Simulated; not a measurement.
**(TiN)2(TiC)2 [001] superlattice, started as rocksalt type: from the cell to its phonons**

How does (TiN)2(TiC)2 [001] superlattice, started as rocksalt type vibrate, and is this structure a minimum?

Calculated with an electronic-structure code; DFT LDA, scalar-relativistic, plane waves, PAW.

The structure was built from a prototype and need not be the compound's stable phase.

**1. Set-up**

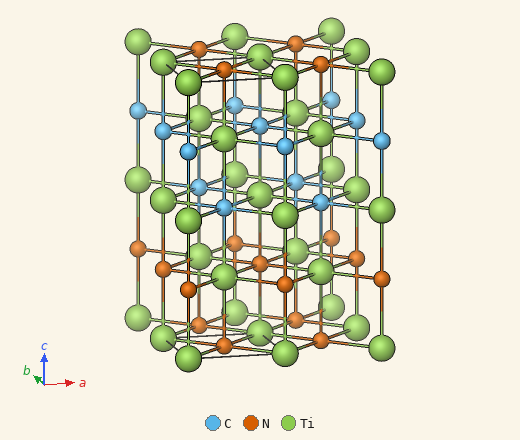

Start, viewed slightly off an axis; carbon blue, nitrogen orange, titanium green. 2×2×1 cells are drawn. Some periodic images of atoms are drawn too.

**2. Coarse relaxation**

The start is far from rest, so a relaxation with loose tolerances brings it close first.

Contents of input.yaml:

```yaml
crystal:
  lattice:
    - [2.1425, 2.1425, 0.0]
    - [-2.1425, 2.1425, 0.0]
    - [0.0, 0.0, 8.57]
  atoms:
    - { symbol: C, position: [0.5, 0.5, 0.5] }
    - { symbol: C, position: [0.0, 0.0, 0.75] }
    - { symbol: "N", position: [0.5, 0.5, 0.0] }
    - { symbol: "N", position: [0.0, 0.0, 0.25] }
    - { symbol: Ti, position: [0.0, 0.0, 0.0] }
    - { symbol: Ti, position: [0.5, 0.5, 0.25] }
    - { symbol: Ti, position: [0.0, 0.0, 0.5] }
    - { symbol: Ti, position: [0.5, 0.5, 0.75] }
kpoints:
  mp_grid: { grid: [6, 6, 4] }
hamiltonian:
  xc: lda
scf:
  occupations: { method: gaussian, width: 0.1 }
output:
  forces: true
  stress: true
  eigenvalues: true
relax:
  adjacent_minimum: "off"
  f_tol: 0.05
  max_steps: 80
  cell: { stress_tol: 0.5 }
```

Run with:

```console
$ dft run input.yaml --threads 8 --pin off --max-ram 14336MiB --backend cpu --events-out ev --progress --plain --runs-dir out
```

Numbers of over 12 decimals in the logs are rounded to 6 here.

Output:

```text
The last accepted step is kept in <dir> (removed where the run ends without a failure and the disk answers)
Engine: dft, aarch64-unknown-linux-gnu
Pseudopotentials: kind: paw
Pseudopotential: C, paw, valence charge 4, recommended cutoff 420 eV (normal), C.paw
Pseudopotential: N, paw, valence charge 5, recommended cutoff 420 eV (normal), N.paw
[...]
- [0.0, 0.0, 8.458621]
  atoms:
    - { symbol: C, position: [0.500000, 0.500000, 0.497808] }
    - { symbol: C, position: [0, 0, 0.752192] }
    - { symbol: N, position: [0.500000, 0.500000, 0.00251224] }
    - { symbol: N, position: [0, 0, 0.247488] }
    - { symbol: Ti, position: [0, 0, -0.00443459] }
    - { symbol: Ti, position: [0.500000, 0.500000, 0.254435] }
    - { symbol: Ti, position: [0, 0, 0.500587] }
    - { symbol: Ti, position: [0.500000, 0.500000, 0.749413] }
[key lines of the parts left out:]
SCF converged after 6 iterations
Free energy (F): -11046.963480 eV
Fermi energy:    16.591467 eV
P = ⅓ Tr σ = -0.1700 GPa (-1.700 kbar)
```

Run time: 5.4 s. Hardware: 8 threads of Arm Neoverse V2, shared host; peak memory 0.54 GiB; 38 s of CPU time.

The steps of the relaxation:

```
step  energy less that of the first step (eV)  largest force component (eV/Å)  pressure (GPa)  volume (Å³)
   1                                   0.0000                          0.6243          -13.48        78.68
   2                                  -0.2072                          0.3123           -1.54        75.32
   3                                  -0.2197                          0.1154            0.69        74.80
   4                                  -0.2208                          0.0386            0.28        74.91
   5                                  -0.2210                          0.0123            0.04        74.98
  6*                                  -0.2115                          0.0118           -0.17        74.98
```

Relaxation steps marked * repeat the geometry before them on a plane-wave basis chosen anew for their cell, so energy and pressure can jump there.

Forces are held to the 16 operations that the run works with; a distortion that breaks them can't arise in this run.

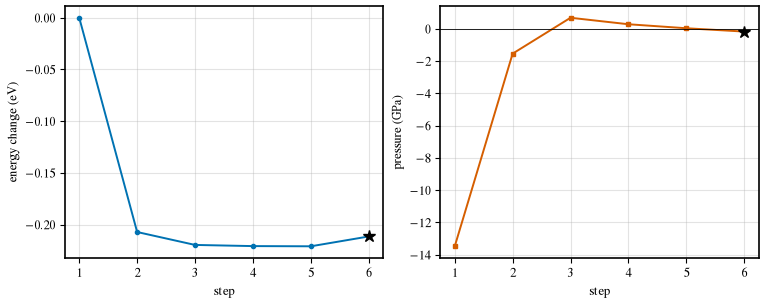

Energy and pressure along the relaxation. Stars mark steps on a basis chosen anew.

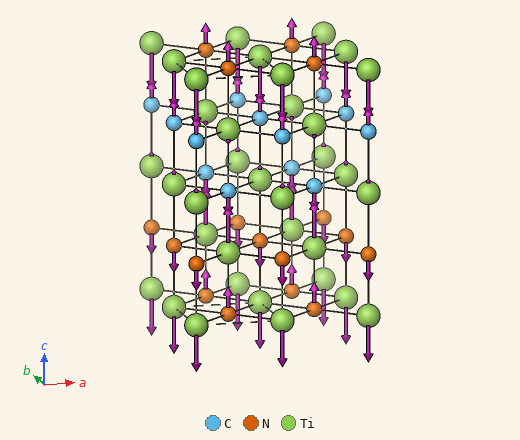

Displacements in the relaxation, exaggerated, measured against the changing cell; the longest in the cell stands for 0.04 Å. 2×2×1 cells are drawn. Some periodic images of atoms are drawn too.

```
conventional cell, symmetrised  before  after  change
                         a (Å)   3.030  2.977  -1.7 %
                         b (Å)   3.030  2.977  -1.7 %
                         c (Å)   8.570  8.459  -1.3 %
              volume (Å³/atom)    9.83   9.37  -4.7 %
```

The atoms that moved most (Å, as changes of fractional coordinates times the final cell):

```
atom     dx     dy      dz  length
 Ti6  0.000  0.000   0.038   0.038
 Ti5  0.000  0.000  -0.038   0.038
  N3  0.000  0.000   0.021   0.021
  N4  0.000  0.000  -0.021   0.021
  C1  0.000  0.000  -0.019   0.019
  C2  0.000  0.000   0.019   0.019
```

This step gave:

```yaml
pressure: -0.1700 GPa
volume_per_atom: 9.372 Å³
gap_on_the_k_mesh: 0 eV
```

In this step the volume went from 9.83 to 9.37 Å³/atom.

**3. Relaxation**

The cell and atoms are relaxed, since residual forces and stress would shift the frequencies.

Contents of input.yaml:

```yaml
crystal:
  lattice:
    - [2.1052009287, 2.1052009287, 0.0]
    - [-2.1052009287, 2.1052009287, 0.0]
    - [0.0, 0.0, 8.458621421]
  atoms:
    - { symbol: C, position: [0.5, 0.5, 0.4978082558] }
    - { symbol: C, position: [0.0, 0.0, 0.7521917442] }
    - { symbol: "N", position: [0.5, 0.5, 0.0025122384] }
    - { symbol: "N", position: [0.0, 0.0, 0.2474877616] }
    - { symbol: Ti, position: [0.0, 0.0, -0.0044345861] }
    - { symbol: Ti, position: [0.5, 0.5, 0.2544345861] }
    - { symbol: Ti, position: [0.0, 0.0, 0.500587274] }
    - { symbol: Ti, position: [0.5, 0.5, 0.749412726] }
kpoints:
  mp_grid: { grid: [10, 10, 4] }
hamiltonian:
  xc: lda
scf:
  occupations: { method: gaussian, width: 0.1 }
output:
  forces: true
  stress: true
  eigenvalues: true
relax:
  adjacent_minimum: "off"
  f_tol: 0.005
  max_steps: 80
  cell: { stress_tol: 0.05 }
```

Output:

```text
[...]
Crystal: 8 atoms, lattice volume = 74.975 Å³
Basis set: ecut = 420 eV, 1401 PW (Γ)
Bands: 41, of which v1, the nominal top of the filled ones, is band 33 counted from 1 (32 counted from 0)
Symmetry: 16 space group operations
[...]
k-points: 63 of 400
[...]
- [0.0, 0.0, 8.437903]
  atoms:
    - { symbol: C, position: [0.500000, 0.500000, 0.497326] }
    - { symbol: C, position: [0, 0, 0.752674] }
    - { symbol: N, position: [0.500000, 0.500000, 0.00236618] }
    - { symbol: N, position: [0, 0, 0.247634] }
    - { symbol: Ti, position: [0, 0, -0.00298663] }
    - { symbol: Ti, position: [0.500000, 0.500000, 0.252987] }
    - { symbol: Ti, position: [0, 0, 0.500134] }
    - { symbol: Ti, position: [0.500000, 0.500000, 0.749866] }
[key lines of the parts left out:]
SCF converged after 8 iterations
Free energy (F): -11046.938240 eV
Fermi energy:    16.581467 eV
P = ⅓ Tr σ = 0.0021 GPa (0.021 kbar)
```

The job ended after 9.4 s (8 threads; peak memory 0.58 GiB).

Step by step:

```
step  energy less that of the first step (eV)  largest force component (eV/Å)  pressure (GPa)  volume (Å³)
   1                                   0.0000                          0.1490           -0.07        74.98
   2                                  -0.0019                          0.0712           -0.04        74.96
   3                                  -0.0030                          0.0307            0.20        74.89
   4                                  -0.0029                          0.0108           -0.06        74.95
   5                                  -0.0029                          0.0020            0.01        74.93
  6*                                  -0.0027                          0.0020            0.00        74.93
```

Relaxation steps marked * repeat the geometry before them on a plane-wave basis chosen anew for their cell, so energy and pressure can jump there.

The run keeps the 16 symmetry operations that it works with, so distortions that break them were not tested.

```
conventional cell, symmetrised  before  after  change
                         a (Å)   2.977  2.980  +0.1 %
                         b (Å)   2.977  2.980  +0.1 %
                         c (Å)   8.459  8.438  -0.2 %
              volume (Å³/atom)    9.37   9.37  -0.1 %
```

The atoms that moved most (Å, as changes of fractional coordinates times the final cell):

```
atom     dx     dy      dz  length
 Ti5  0.000  0.000   0.012   0.012
 Ti6  0.000  0.000  -0.012   0.012
```

This step gave:

```yaml
pressure: 0.002089 GPa
volume_per_atom: 9.367 Å³
```

In this step the volume went from 9.37 to 9.37 Å³/atom.

**4. Relaxing to small forces for the phonons**

Phonons need a cell at rest on their own settings, so the relaxation is repeated with tight tolerances on forces and stress, using the mesh and the filling of the phonon run that follows.

Contents of input.yaml:

```yaml
crystal:
  lattice:
    - [2.1071866626, 2.1071866626, 0.0]
    - [-2.1071866626, 2.1071866626, 0.0]
    - [0.0, 0.0, 8.4379027091]
  atoms:
    - { symbol: C, position: [0.5, 0.5, 0.4973260867] }
    - { symbol: C, position: [0.0, 0.0, 0.7526739133] }
    - { symbol: "N", position: [0.5, 0.5, 0.0023661797] }
    - { symbol: "N", position: [0.0, 0.0, 0.2476338203] }
    - { symbol: Ti, position: [0.0, 0.0, -0.0029866342] }
    - { symbol: Ti, position: [0.5, 0.5, 0.2529866342] }
    - { symbol: Ti, position: [0.0, 0.0, 0.5001341604] }
    - { symbol: Ti, position: [0.5, 0.5, 0.7498658396] }
kpoints:
  mp_grid: { grid: [12, 12, 4] }
hamiltonian:
  xc: lda
scf:
  occupations: { method: methfessel_paxton, width: 0.15 }
output:
  forces: true
  stress: true
  eigenvalues: true
relax:
  adjacent_minimum: "off"
  f_tol: 0.001
  max_steps: 60
  cell: { stress_tol: 0.01 }
```

Output:

```text
[...]
Crystal: 8 atoms, lattice volume = 74.933 Å³
Basis set: ecut = 420 eV, 1401 PW (Γ)
Bands: 41, of which v1, the nominal top of the filled ones, is band 33 counted from 1 (32 counted from 0)
Symmetry: 16 space group operations
[...]
k-points: 84 of 576
[...]
- [2.105966, 2.105966, 0.0]
    - [-2.105966, 2.105966, 0.0]
    - [0.0, 0.0, 8.450906]
  atoms:
    - { symbol: C, position: [0.5, 0.5, 0.497310] }
    - { symbol: C, position: [0, 0, 0.752690] }
    - { symbol: N, position: [0.5, 0.5, 0.0023139] }
    - { symbol: N, position: [0, 0, 0.247686] }
    - { symbol: Ti, position: [0, 0, -0.0040175] }
    - { symbol: Ti, position: [0.5, 0.5, 0.254017] }
    - { symbol: Ti, position: [0, 0, 0.500490] }
    - { symbol: Ti, position: [0.5, 0.5, 0.749510] }
[key lines of the parts left out:]
SCF converged after 5 iterations
Free energy (F): -11046.921369 eV
Fermi energy:    16.583319 eV
P = ⅓ Tr σ = -0.0030 GPa (-0.030 kbar)
```

Elapsed: 12 s, on 8 threads; peak memory 0.62 GiB.

Relaxation path:

```
step  energy less that of the first step (eV)  largest force component (eV/Å)  pressure (GPa)  volume (Å³)
   1                                   0.0000                          0.1321            0.04        74.93
   2                                  -0.0009                          0.0629            0.02        74.94
   3                                  -0.0014                          0.0168           -0.02        74.96
   4                                  -0.0014                          0.0048            0.01        74.96
   5                                  -0.0014                          0.0002           -0.01        74.96
  6*                                  -0.0016                          0.0002            0.00        74.96
```

Relaxation steps marked * repeat the geometry before them on a plane-wave basis chosen anew for their cell, so energy and pressure can jump there.

The run keeps the 16 symmetry operations that it works with, so distortions that break them were not tested.

```
conventional cell, symmetrised  before  after  change
                         a (Å)   2.980  2.978  -0.1 %
                         b (Å)   2.980  2.978  -0.1 %
                         c (Å)   8.438  8.451  +0.2 %
              volume (Å³/atom)    9.37   9.37  +0.0 %
```

This step gave:

* pressure: -0.003024 GPa
* volume per atom: 9.370 Å³

The largest force component left is 0.19 meV/Å and the pressure is -0.003 GPa, within the tolerances set. The cell now holds 9.37 Å³/atom.

**5. Modes at Γ**

The zone centre is the only wavevector solved here; it holds the modes that light can see, as far as symmetry allows. No field response is asked, since the mesh shows no gap.

Contents of input.yaml:

```yaml
crystal:
  lattice:
    - [2.1059661234, 2.1059661234, 0.0]
    - [-2.1059661234, 2.1059661234, 0.0]
    - [0.0, 0.0, 8.4509059712]
  atoms:
    - { symbol: C, position: [0.5, 0.5, 0.4973103137] }
    - { symbol: C, position: [0.0, 0.0, 0.7526896863] }
    - { symbol: "N", position: [0.5, 0.5, 0.0023138956] }
    - { symbol: "N", position: [0.0, 0.0, 0.2476861044] }
    - { symbol: Ti, position: [0.0, 0.0, -0.0040174975] }
    - { symbol: Ti, position: [0.5, 0.5, 0.2540174975] }
    - { symbol: Ti, position: [0.0, 0.0, 0.5004900959] }
    - { symbol: Ti, position: [0.5, 0.5, 0.7495099041] }
kpoints:
  mp_grid: { grid: [12, 12, 4] }
hamiltonian:
  xc: lda
scf:
  occupations: { method: methfessel_paxton, width: 0.15 }
output:
  eigenvalues: true
phonons:
  method: dfpt
```

Output:

```text
zone centre: on kpoints.mp_grid the ground state, and the responses unless they are solved on pairs of k-points, stand on 129 of the mesh's 576 k-points, reduced under 4 symmetry operations, with k and −k counted as one. Each operation leaves every solved displacement unchanged or reverses it
[...]
Crystal: 8 atoms, lattice volume = 74.961 Å³
Basis set: ecut = 420 eV, 1401 PW (Γ), exchange–correlation on 40×40×120 points (8 copies of the dense FFT grid, shifted against one another)
Bands: 41, of which v1, the nominal top of the filled ones, is band 33 counted from 1 (32 counted from 0)
Symmetry: 16 space group operations
k-points: 129 of 576 (irreducible under 4 space group operations, time reversal used)
[...]
SCF iter   1: F=—  HF=-11046.946999 eV  |F-HF|=—  |Δ(HF+E_count)|=         —  Δρ=1.17e-2  dr2=1.43e-1  ethr=1.77e-3  ⟨swp⟩=4.0  Hψ=19420  notcnv=0
[...]
SCF iter  10: F=-11046.921372 eV  HF=-11046.921372 eV  |F-HF|=9.09e-12  |Δ(HF+E_count)|=  2.36e-11  S|Δr|=    0.00e0  Δρ=7.78e-8  dr2=9.07e-12  ethr=1.00e-12  ⟨swp⟩=9.9  Hψ=23092  notcnv=0
SCF 1 converged in 10 iterations: F = -11046.921372 eV  dr2 = 9.07e-12
[...]
DFPT response loops at Γ: preconditioner auto → Kerker (q_TF=auto, 2.671 Å⁻¹) (partly filled bands, converged f_vac=0.000); β = 1.00, the filter's whole step (`scf.mixing.beta` (0.50) is not read by the response loops under this deck's `scf.mixing.preconditioner`; to damp them name `kerker` or `kerker_dos`, under which they read `scf.mixing.beta`, and type it under 1.00, their step now; both keys bind the ground state too); Broyden in place of MSR1
SCF converged after 10 iterations
[...]
Free energy (F): -11046.921372 eV
[...]
Internal energy: -11046.917239 eV  (E = F + TS)
E sigma→0 (E₀):  -11046.920339 eV
Entropy (-TS):   -0.004133 eV (-0.517 meV/atom)
Fermi energy:    16.583319 eV
[...]
--- Band table (eV; the first three rows and the last of 129) ---
  k-point 0: bands = [... 29 lower, 15.0998, 15.8251, 15.8251, 16.3112, 16.4689, 16.5521, 16.5521, 16.5828, ... 4 higher]
  k-point 1: bands = [... 29 lower, 15.2485, 15.4590, 15.7682, 15.7682, 16.1490, 16.1490, 16.3625, 17.1692, ... 4 higher]
  k-point 2: bands = [... 29 lower, 14.3081, 15.6901, 15.6901, 15.7480, 16.0341, 16.0341, 16.1910, 17.5584, ... 4 higher]
  k-point 128: bands = [... 29 lower, 13.1493, 14.2984, 14.2984, 15.8120, 15.8120, 17.1740, 17.1740, 19.2175, ... 4 higher]
--- Phonons (Γ-DFPT): 8 representative perturbations + reference, on 129 of 576 k-points (Σ response iterations 25) ---
  k mesh reduced under 4 symmetry operations, with k and −k counted as one. Each operation leaves every solved displacement unchanged or reverses it
  ASR residual: 2.468e-5 → 0.000e0 eV/Å²; symmetrization residual: 3.162e-6 eV/Å²
  ASR residual per site (eV/Å²): 2.35e-5 2.35e-5 7.10e-6 7.10e-6 1.21e-5 1.21e-5 2.47e-5 2.47e-5
  Γ frequencies (cm⁻¹): 0.00 0.00 0.00 199.07 199.07 217.43 217.43 284.34 297.67 297.67 297.81 368.52 491.42 491.42 516.34 516.34 551.01 570.33 606.08 610.14 610.14 634.04 634.04 654.98
  non-analytic LO–TO correction: not included (Born effective charges unavailable; polar crystals: no LO–TO splitting at Γ)
```

The job ended after 53 s (8 threads; peak memory 1.8 GiB).

Numbers from this step:

- sum-rule residual before enforcement: 2.47e-5 eV/Å²
- point group: 4/mmm
- highest optical mode at the zone centre (no LO-TO term): 655.0 cm⁻¹
- lowest optical zone-centre mode: 199.1 cm⁻¹

Patterns of degenerate modes are one choice out of their space. Modes at Γ, with each element's share of the kinetic energy:

```
mode  frequency (cm⁻¹)  symmetry  C %  N %  Ti %
   1               0.0  acoustic   10   12    79
   2               0.0  acoustic   10   12    79
   3               0.0  acoustic   10   12    79
   4             199.1        Eg    5    8    87
   5             199.1        Eg    5    8    87
   6             217.4        Eu    6    7    87
   7             217.4        Eu    6    7    87
   8             284.3       A1g    2    2    96
   9             297.7        Eg    2    1    96
  10             297.7        Eg    2    1    96
  11             297.8       A2u    0    3    97
  12             368.5       A1g    0    0   100
  13             491.4        Eu    0   82    18
  14             491.4        Eu    0   82    18
  15             516.3        Eg    0   91     9
  16             516.3        Eg    0   91     9
  17             551.0       A2u    9   69    22
  18             570.3       A1g    6   93     1
  19             606.1       A2u   81   16     3
  20             610.1        Eg   92    0     8
  21             610.1        Eg   92    0     8
  22             634.0        Eu   83    0    17
  23             634.0        Eu   83    0    17
  24             655.0       A1g   92    5     3
```

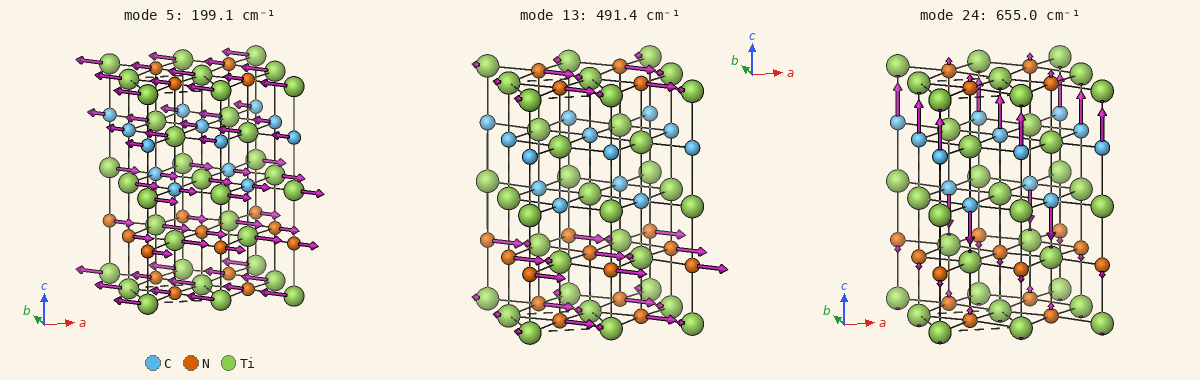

Displacement patterns of modes 5, 13 and 24 at Γ; arrows are exaggerated. 2×2×1 cells are drawn. Some periodic images of atoms are drawn too.

Before it was imposed, the acoustic sum rule was missed by 2.5e-5 eV/Å². Small misses are needed for a sound result but don't prove that mesh and cutoff are converged. The lowest optical mode is real, 199 cm⁻¹.

[end of part 1 of 2]

[Logs are printed without paths, hosts, clocks, repeated set-up lines and the standing remarks that a program may print on its own settings, such as how far it seeks lower states.]

[Hosts, paths, dates, database ids (printed as entryN), source tags and the programs' standing remarks are cut or masked in the printed files.]
